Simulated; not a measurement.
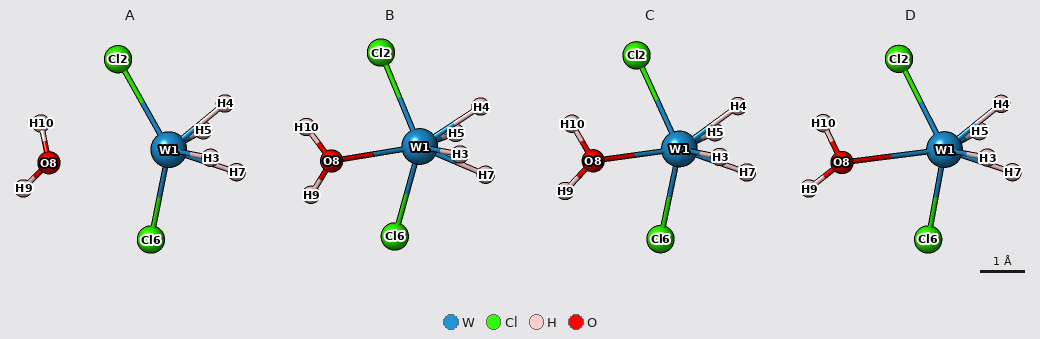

4 geometries from one relaxation of WH6OCl2, in shuffled order. A ball-and-stick model, seen at a tilt.

The run was meant to prepare an end point of a later path (reaction) calculation, from a guessed geometry; whether the relaxed structure still is that end point isn't judged here.

Method: RKS PBE0/def2-SVP. (no spin polarisation; force threshold 0.03 eV/Å; at most 50 steps)

**Put them in the order of the run, from the start to the converged end.**

A, D, C, B. They are steps 0, 2, 4, 10, at +0.601 eV, +0.299 eV, +0.047 eV relative to the last. The largest move after the best rigid fit is that of H9, 0.66 Å. By element the largest moves are H 0.66 Å, O 0.60 Å, Cl 0.38 Å, W 0.24 Å. Among the contacts that change: W1–O8 3.117 → 2.296 Å, W1–H9 3.568 → 2.805 Å, W1–H10 3.175 → 2.794 Å, W1–Cl6 2.283 → 2.325 Å. New bonds form, among them: W1–O8 (3.12 → 2.30 Å). Among the angles between lasting bonds that change: H9–O8–H10 104.5° → 108.2°, H4–W1–Cl6 136.9° → 133.5°, Cl2–W1–H7 136.4° → 133.4°. The energy falls by 0.601 eV in 9 accepted moves (10 points after the start). Largest force component: 0.99 eV/Å at the start, 0.028 eV/Å at the end. The line search rejected the trial step at point 8 of the run, counted from 0. Cost: 58 s on 2 threads of Intel(R) Xeon(R) Platinum 8259CL CPU @ 2.50GHz (Skylake/Cascade Lake), on a shared host, peak memory 0.29 GiB.

Limits of the set-up: the start holds two separate molecules, 2.6 Å apart at their closest, whose relative position is a soft coordinate and is computed without a dispersion correction.
